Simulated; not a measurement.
```xyz
8

Ge   -0.1919    0.7053   -0.0453
H    -0.4251    1.9864    0.7393
F     1.3883    0.6866   -0.7546
F    -1.2562    0.5852   -1.4070
O    -0.3960   -0.7014    0.9795
H    -0.3270   -1.5541    0.5171
Cl    0.7804   -3.6930    1.0748
H     0.9527   -2.8145    2.0079
```

Computed with RKS B3LYP/def2-SVP.

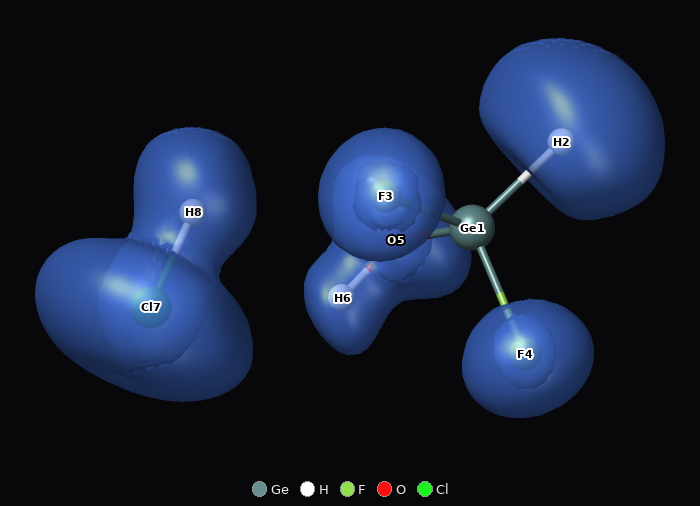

F$_{2}$GeH$_{2}$O···HCl. Isosurface of the electron localisation function at 0.75 (blue), seen at a tilt. Only the valence region is drawn (cores and ρ < 0.01 e/Å³ removed).

Q: What do the ELF domains correspond to?

A: At this value the surface marks out one region around a hydrogen nucleus, two regions wrapped around F (the valence shell of each), one joined region spread over several atoms (Cl, H), in which their bonds and any lone pairs are merged and one joined region spread over several atoms (H, O), in which their bonds and any lone pairs are merged.

Values along some short contacts:
Cl7···H6 (2.47 Å): the ELF dips to about 0.05 between them; by its geometry a hydrogen bond between the two molecules, with no shared pair. Ge–F (1.73 Å): the ELF peaks at about 0.80 in the valence shell of F, 0.5 Å from its nucleus, and is about 0.25 at the midpoint.

Timing: the B3LYP/def2-SVP relaxation behind this (8 atoms in its input) needed 47 s (wall time) on 2 threads of AMD EPYC 9R45 (Zen 5), with a peak memory of 0.28 GiB. Launch command: `dft run input.yaml --threads 2 --pin off --max-ram 3072MiB --backend cpu --events-out ev --progress --plain --runs-dir out`. The host was shared, so the time is rough. The program was a development build.
